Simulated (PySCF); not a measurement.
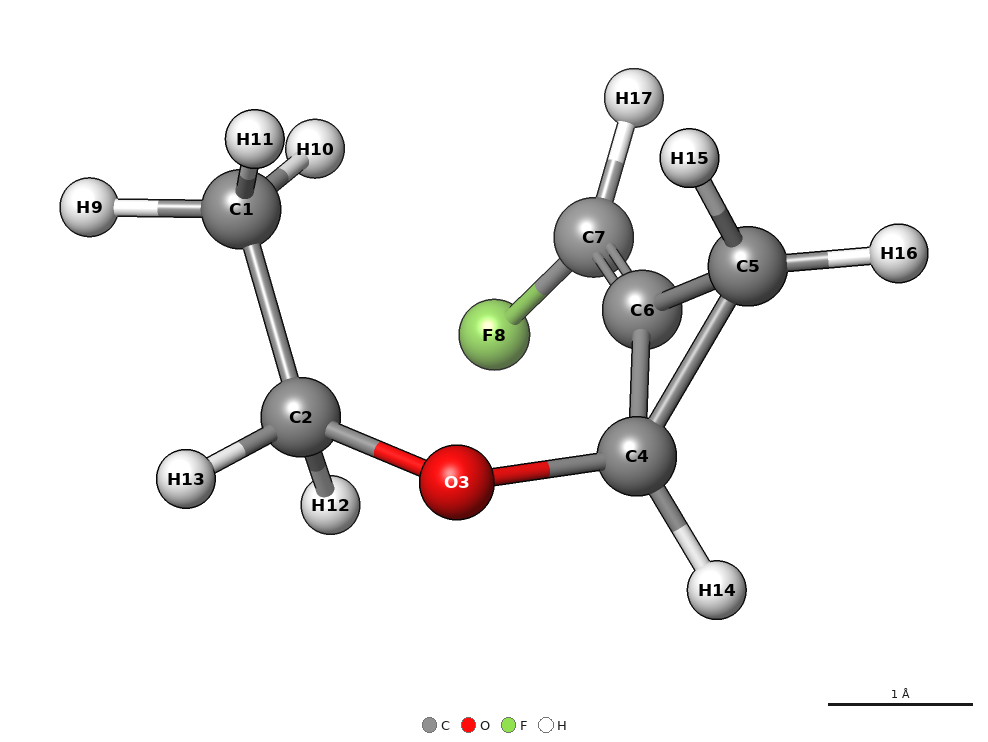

Atoms carry their numbers in the input. Geometry: a frame of a GFN2-xTB molecular-dynamics simulation, not a minimum.

Give the bond lengths. Leave out bonds to hydrogen.

| bond | length (Å) | order |
| --- | --- | --- |
| C1–C2 | 1.531 | single |
| C2–O3 | 1.412 | single |
| O3–C4 | 1.407 | single |
| C4–C5 | 1.539 | single |
| C4–C6 | 1.543 | single |
| C5–C6 | 1.506 | single |
| C6–C7 | 1.317 | double |
| C7–F8 | 1.328 | single |

Run time: the PBE0/pcSseg-1 NMR shielding run behind this (17 atoms in its input) took 72 s of wall time on one thread (processor not recorded).
